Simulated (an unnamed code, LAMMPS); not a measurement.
# Gaps and forces of liquid Al2O3 at 2400 K (210 atoms) up the ladder of functionals, part 4 of 5

Aim: see how levels and forces of liquid Al2O3 at 2400 K (210 atoms) change from semilocal to hybrid functionals, and at what cost.

unnamed code; Kohn-Sham DFT, PBE, PAW (set soft_2), plane waves.

The cell: 84 Al and 126 O. The starting topology of bonds comes from the classical model. Only the Γ point is sampled, in a cell whose shortest periodic width is 13 Å.

So far. Step 9 (Functional PBEsol): Forces differ from the reference by 49 meV/Å r.m.s., 1.9 % of their size; the pressure by -3.5 GPa and the gap by -0.041 eV. Step 10 (Functional B3LYP): Forces differ from the reference by 198 meV/Å r.m.s., 7.7 % of their size; the pressure by -3.3 GPa and the gap by +1.7 eV. It took 65 s and 20 cycles; the reference's time can't be set against it, since the two runs asked for unlike analyses.

## (11) Functional PBE0, support functions

PBE0 mixes in a quarter of exact exchange at all ranges. Besides, the program derives a nominal cutoff of 464 eV for this run, against the reference's 420 and the basis becomes support functions.

This step: Kohn-Sham DFT, PBE0, PAW (set soft_2), localised support functions (medium) (unnamed code).

input.yaml reads:

```yaml
crystal:
  lattice:
    - [13.4504, 0.0, 0.0]
    - [0.0, 13.4504, 0.0]
    - [0.0, 0.0, 13.4504]
  atoms:
    [... the 210 atom lines of step 3 ...]
kpoints:
  mp_grid: { grid: [1, 1, 1] }
hamiltonian:
  xc: pbe0
scf:
  occupations: { method: fermi_dirac, width: 0.207 }
  eigensolver: { kind: { support_functions: { accuracy: medium } } }
  max_iter: 150
output:
  forces: true
  stress: true
  populations: true
  dos:
    method: { smearing: { sigma: 0.08 } }
    de: 0.1
    projected: { site_lists: { Al: [Al], O: [O] } }
```

On the command line:

```
> dft run input.yaml --threads 10 --pin off --max-ram 102400MiB --backend cuda --events-out ev --progress --plain --runs-dir out
```

Numbers of over 12 decimals in the logs are rounded to 6 here.

Output:

```text
[...]
GPU FFT provider: cuFFT
GPU libraries: cuBLAS 13.8.2, cuFFT 12.4.0, cuSOLVER 12.3.4
Crystal: 210 atoms, lattice volume = 2433.356 Å³
Basis set: ecut = 464 eV, 55467 PW (Γ), exchange–correlation on 240×240×240 points (8 copies of the dense FFT grid, shifted against one another)
Bands: 640, of which v1, the nominal top of the filled ones, is band 504 counted from 1 (503 counted from 0)
Symmetry: 1 space group operations
k-points: 1
[...]
GPU buffer pool allocated for 1728000 grid points (all kernels)
[...]
Frozen-core exchange: fock
SCF iter   1: F=—  HF=-116889.296268 eV  |F-HF|=—  |Δ(HF+E_count)|=         —  Δρ=1.50e-1  dr2=5.54e2  ethr=1.00e-1
[...]
SCF iter  14: F=—  HF=-116873.703088 eV  |F-HF|=—  |Δ(HF+E_count)|=   7.88e-6  Δρ=3.10e-6  dr2=3.99e-7  ethr=1.94e-10  κ⁻¹=1.2e-7(r=8)
SCF iter  15: F=-116873.703088 eV  HF=-116873.703088 eV  |F-HF|=9.48e-8  |Δ(HF+E_count)|=   3.26e-7  Δρ=2.10e-6  dr2=1.39e-7  ethr=3.96e-11
[...]
SCF 1 converged in 15 iterations: F = -116873.727149 eV  dr2 = 1.39e-7
[...]
SCF converged after 15 iterations
[...]
Free energy (F): -116873.727149 eV
Frozen-core exchange: fock
[...]
Internal energy: -116873.723898 eV  (E = F + TS)
E sigma→0 (E₀):  -116873.725523 eV
Entropy (-TS):   -0.003251 eV (-0.015 meV/atom)
Fermi energy:    6.103846 eV
[...]
E_exx,outside = -0.000000  (E_exx less half of what E_band holds of it)
[...]
Σ components = -116873.727149   (vs F -116873.727149, Δ=0.00e0)
--- Forces (eV/Å), atoms counted from 1 ---
  atom   1  Al    -8.23980211     3.16628896    -7.15090386
  atom   2  Al     0.68734338     1.10489890     3.76169449
  atom   3  Al     0.53813508    -2.59060377     4.06313090
  atom   4  Al    -6.07721375     2.66425305    -0.20191231
[...]
atom 210  O      0.11337845    -1.44210132    -0.20398564
  max |Σ_I F_I| component: 2.56e-3 eV/Å
--- Stress (GPa, compression-positive) ---
        3.387854      -1.868575       0.444108
       -1.868575      -0.568230      -1.413865
        0.444109      -1.413862      -0.979109
  P = ⅓ Tr σ = 0.6135 GPa (6.135 kbar)
--- Band table (eV) ---
[...]
--- Löwdin populations: 210 sites ---
  site symbol       q [e]
     0     Al      1.5991
     1     Al      1.6324
     2     Al      1.6408
[...]
209      O      6.8312
  spilling = 0.009293 (of n_electrons = 1008.000000)
```

It took 1.9 min on 1 × NVIDIA H100 80GB HBM3 with 10 threads of AMD EPYC 7R13 (Zen 3), shared host; peak memory 3.9 GiB.

That memory is the host's; the program planned up to 37.6 GiB on the GPU.

Keys that differ from the reference: hamiltonian.xc = "pbe0", support_functions.accuracy = "medium" and scf.max_iter = 150.

Forces differ from the reference by 171 meV/Å r.m.s., 6.7 % of their size; the pressure by -5.6 GPa and the gap by +2.0 eV. It took 1.9 min and 15 cycles; the reference's time can't be set against it, since the two runs asked for unlike analyses. The two runs also began from different starting densities, which bears on cycles and time. Against plane waves with the same functional the forces differ by 0.89 meV/Å r.m.s.

## (12) A changed input

A doubtful change is made on purpose, to see how the program answers.

This step: Kohn-Sham DFT, PBE, PAW (set soft_2), localised support functions (medium) (unnamed code).

input.yaml, the sections that differ from step 11:

```yaml
hamiltonian:
  xc: pbe
scf:
  occupations: { method: fermi_dirac, width: 0.207 }
  eigensolver: { kind: { support_functions: { accuracy: medium, spacing: 0.6 } } }
  max_iter: 50
output:
  forces: true
# crystal, kpoints: as in step 11
```

Output:

```text
[...]
GPU FFT provider: cuFFT
GPU libraries: cuBLAS 13.8.2, cuFFT 12.4.0, cuSOLVER 12.3.4
Crystal: 210 atoms, lattice volume = 2433.356 Å³
Basis set: ecut = 464 eV, 55467 PW (Γ), exchange–correlation on 192×192×192 points (8 copies of the dense FFT grid, shifted against one another)
Bands: 640, of which v1, the nominal top of the filled ones, is band 504 counted from 1 (503 counted from 0)
Symmetry: 1 space group operations
k-points: 1
[...]
GPU buffer pool allocated for 884736 grid points (all kernels)
[...]
SCF iter   1: F=—  HF=-113654.012733 eV  |F-HF|=—  |Δ(HF+E_count)|=         —  Δρ=2.62e-1  dr2=6.58e2  ethr=1.00e-1
[...]
SCF iter  17: F=-113875.503791 eV  HF=-113875.503793 eV  |F-HF|=2.21e-6  |Δ(HF+E_count)|=   7.09e-7  Δρ=5.75e-6  dr2=3.26e-6  ethr=1.14e-9
SCF 1 converged in 17 iterations: F = -113875.732663 eV  dr2 = 3.26e-6
[...]
SCF converged after 17 iterations
[...]
Free energy (F): -113875.732663 eV
[...]
Internal energy: -113874.537690 eV  (E = F + TS)
E sigma→0 (E₀):  -113875.135177 eV
Entropy (-TS):   -1.194973 eV (-5.690 meV/atom)
Fermi energy:    6.964997 eV
[...]
--- Forces (eV/Å), atoms counted from 1 ---
  atom   1  Al    -8.96877966     3.37990367    -9.66195638
  atom   2  Al    -0.78600291     0.25642032     4.00615264
  atom   3  Al     1.76555214    -3.04166846     3.89191826
  atom   4  Al    -7.62575247     5.77514870    -1.01936631
  atom   5  Al     0.94196683    -0.98754028    -1.82970231
  atom   6  Al     4.68419549     1.26247640    -3.17844813
  atom   7  Al     3.02984064     3.22077949    -1.31131683
  atom   8  Al    -0.66562108     1.35530813    -0.03458978
  atom   9  Al    -6.54390870     3.56580562    -2.06797499
  atom  10  Al    -5.45812994     1.98916890    -2.53967800
  atom  11  Al    -1.69112917     0.96143972     6.40011455
  atom  12  Al     3.06929474     2.26803106     0.67555924
  atom  13  Al    -0.13893073    -2.80194953     2.44245464
  atom  14  Al     0.45347144    -3.57794611    -1.36803698
[...]
atom 209  O     -8.27690142    -7.59894064    22.98049737
  atom 210  O     10.11075697    -4.44657328     4.48641691
  max |Σ_I F_I| component: 1.61e2 eV/Å
--- Band table (eV) ---
[...]
```

Run time: 4.5 s. Hardware: 1 × NVIDIA H100 80GB HBM3 with 10 threads; peak memory 1.2 GiB.

That memory is the host's; the program planned up to 3 GiB on the GPU.

The program notes that the forces don't sum to zero within tolerance and the grid leaves an egg-box force.

The SCF closed, but on a changed input, so its numbers are not taken as the system's.

The fault in the input: a grid far too coarse (support_functions.accuracy = "medium" and support_functions.spacing = 0.6). The fix is to leave the spacing at the level's default.

How far it lies from the reference, the plane-wave single point:

```
r.m.s. difference of force components : 9469 meV/Å
longest difference of force vectors   : 30440 meV/Å
force difference over r.m.s. force    : 371.4 %
energy difference                     : 14070 meV/atom
```

## (13) All settings compared

Differences are against the plane-wave reference (Kohn-Sham DFT, PBE, PAW (set soft_2), plane waves), whose r.m.s. force component is 2.55 eV/Å. Times are for 1 × NVIDIA H100 80GB HBM3 with 10 threads of AMD EPYC 7R13 (Zen 3), shared host. The reference's time includes grids, which some other runs skip.

```
                                run  Δ force, r.m.s. (meV/Å)  share of r.m.s. force (%)  Δ pressure (GPa)  Δ gap (eV)  cycles     time  host memory (GiB)  planned on the GPU (GiB)
                          reference                        -                          -                 -           -      11    4.1 s                1.3                         7
                   functional HSE06                      168                       6.58             -5.54        1.28      29     66 s                 10                       9.1
         functional r2SCAN (500 eV)                      129                       5.04             -5.07       0.428      10    6.2 s                1.6                       8.4
                     functional LDA                      167                       6.55             -8.22     -0.0478      12    4.1 s                1.3                         7
functional HSE06, support functions                      168                       6.59             -5.54        1.28      14     22 s                3.4                        16
                    functional PBE0                      170                       6.68             -5.64        2.01      31     69 s               10.0                       9.1
                  functional PBEsol                     48.9                       1.92             -3.48      -0.041      12    3.4 s                1.3                         7
                   functional B3LYP                      198                       7.75             -3.27        1.68      20     65 s                 10                       9.1
 functional PBE0, support functions                      171                       6.69             -5.64        2.01      15  1.9 min                3.9                        38
```

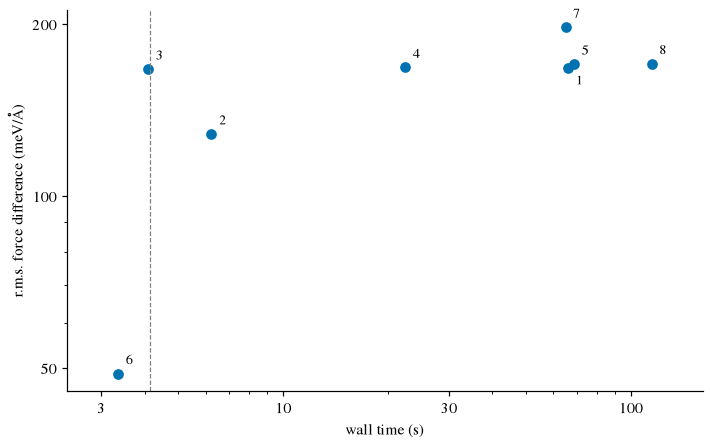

Force difference from the reference against wall time; the dashed line marks the reference's time. Points: 1 functional HSE06; 2 functional r2SCAN (500 eV); 3 functional LDA; 4 functional HSE06, support functions; 5 functional PBE0; 6 functional PBEsol; 7 functional B3LYP; 8 functional PBE0, support functions.

## (14) The reference in detail

The comparisons rest on this run, so its electronic structure is set out here.

Neighbours are counted within 2.43 Å (O-Al).

Length of the force by element and coordination:

```
element  coordination  atoms  mean length of the force (eV/Å)  spread  least  most
     Al           all     84                             4.58    2.21  0.874  11.4
     Al             3      7                             5.68    1.17   4.29  7.45
     Al             4     58                             4.75    2.29  0.874  11.4
     Al             5     16                             3.57    1.71   1.28  6.70
     Al             6      3                             4.15    2.68   2.22  7.94
      O           all    126                             3.35    2.02  0.350  11.7
      O             2     33                             3.52    2.25  0.661  9.67
      O             3     87                             3.18    1.87  0.350  11.7
      O             4      6                             4.81    2.06   1.08  8.08
```

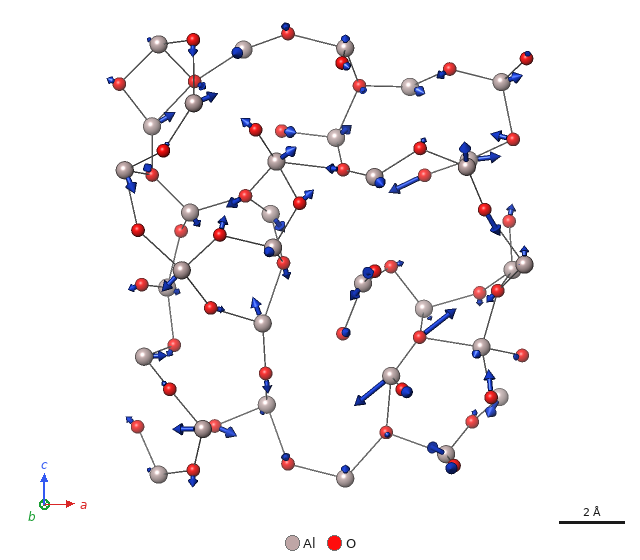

Forces as arrows; the longest in the cell is 11.7 eV/Å. Drawn is a slice 4 Å thick, seen along the normal of the ac plane.

Löwdin charges by element and coordination (they lack the spilled electrons, 0.042 e an atom on average):

```
element  coordination  atoms  mean charge (e)  spread   least    most
     Al           all     84             1.34  0.0381    1.26    1.44
     Al             3      7             1.36   0.036    1.32    1.43
     Al             4     58             1.35  0.0369    1.26    1.44
     Al             5     16             1.32  0.0263    1.26    1.36
     Al             6      3             1.29  0.0094    1.28    1.31
      O           all    126           -0.825  0.0312  -0.910  -0.748
      O             2     33           -0.838  0.0346  -0.910  -0.767
      O             3     87           -0.821  0.0274  -0.886  -0.770
      O             4      6           -0.817  0.0405  -0.875  -0.748
```

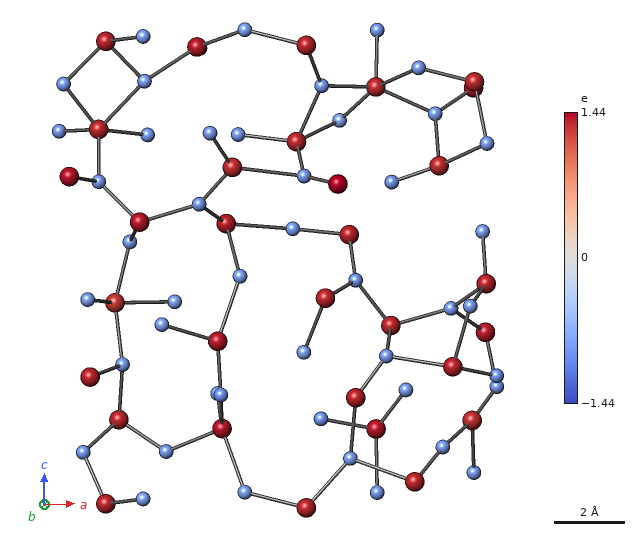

Atoms coloured by Löwdin charge. Drawn is a slice 4 Å thick, seen along the normal of the ac plane.

States in the cell by windows of 1 eV, zero at the Fermi level; the larger projections on atomic orbitals stand beside the total:

```
from (eV)  to (eV)  total    O p  Al p  Al s
      -14      -10    0.0    0.0   0.0   0.0
      -10       -9   10.9    8.1   0.8   1.6
       -9       -8   44.2   33.4   3.8   5.9
       -8       -7   72.2   55.5   7.3   7.3
       -7       -6   95.0   75.4  11.8   5.1
       -6       -5  119.3  100.1  12.9   3.1
       -5       -4  127.6  112.3  10.0   2.0
       -4       -3  120.0  109.7   6.1   1.1
       -3       -2  109.1  102.1   3.7   0.7
       -2       -1   55.5   52.5   1.6   0.2
       -1        0    2.2    2.1   0.1   0.0
        0        1    2.0    0.2   0.2   1.1
        1        2    8.1    2.0   2.2   2.5
        2        3   20.9    4.6   6.3   6.3
        3        4   33.0    6.1  13.0   8.5
        4        5   55.1    8.8  26.3  11.4
```

The curve was stored every 0.10 eV, coarse against its broadening of 0.08 eV, so these counts are rough.

Between -23 and -14 eV lie 252 more states.

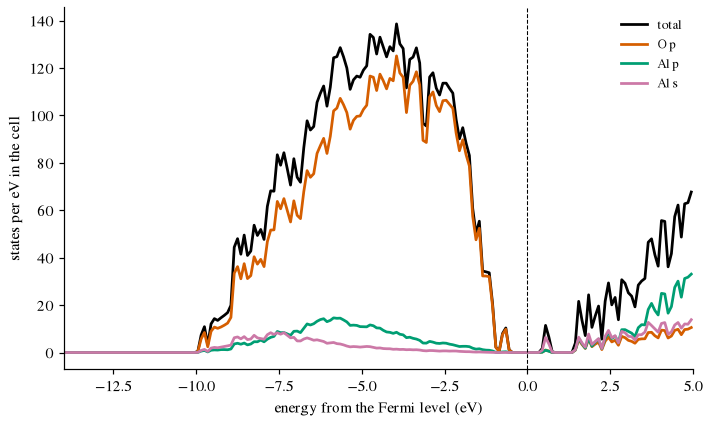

Total and projected density of states, with the broadening of the input.

The levels nearest the highest filled one (over half full), pooled over k-points and spins:

```
level less the highest filled one (eV)  occupation
                                -0.610        2.00
                                -0.527        1.99
                                -0.515        1.99
                                -0.420        1.99
                                -0.387        1.99
                                     0        1.93
                                  1.27       0.118
                                  2.24       0.001
                                  2.29       0.001
                                  2.53           0
                                  2.56           0
                                  2.77           0
```

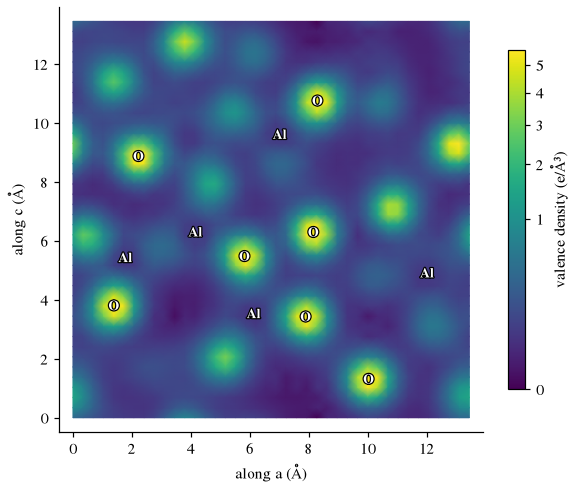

Valence density in the ac plane at fractional y = 0.108, with atoms of Al and O within 0.2 Å of it. It is the smooth field of the valence electrons, not physical close to the nuclei. The map starts off the cell's origin, so that atoms lie inside it. The colour scale is stretched toward low values.

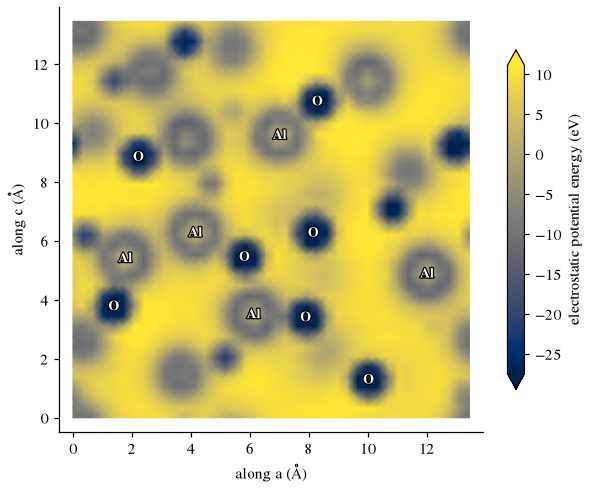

Electrostatic potential energy in the ac plane at fractional y = 0.108, with atoms of Al and O within 0.2 Å of it. With pseudopotentials it is smooth inside the atoms' cores, unlike the true potential. The map starts off the cell's origin, so that atoms lie inside it.

Mean Löwdin charges: Al +1.34, O -0.83 e (they miss 0.88 % of the electrons, so they add up to more than the cell's charge). The largest share in the top eV of filled states is O p (96 % of the projected weight), and in the lowest eV of empty states Al s (42 % of the projected weight).

(Continued in part 5 of 5.)

[Logs are printed without paths, hosts, clocks, repeated set-up lines and the standing remarks that a program may print on its own settings, such as how far it seeks lower states.]

[Hosts, paths, dates, database ids (printed as entryN), source tags and the programs' standing remarks are cut or masked in the printed files.]
